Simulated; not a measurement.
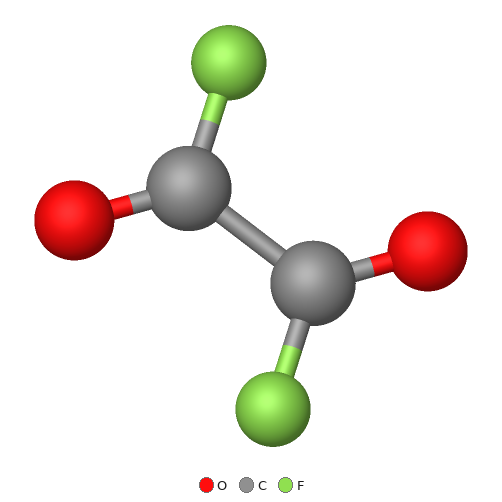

Computed geometry: PBE0-D4/def2-TZVP optimisation.

Draw it as a skeletal formula.

SMILES: O=C(F)C(=O)F

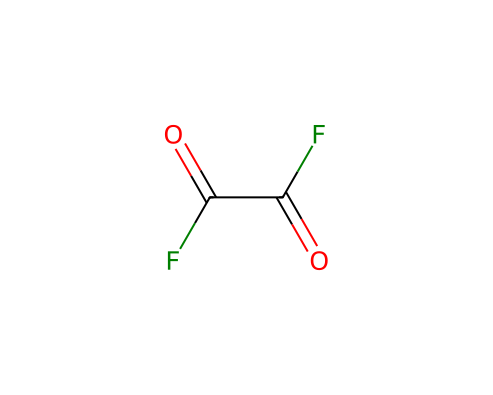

Cost: the PBE0-D4/def2-TZVP relaxation behind this took 15 s (wall time) on one NVIDIA H100 GPU, with 2 threads of AMD EPYC 7R13. Shared host and GPU; development build.
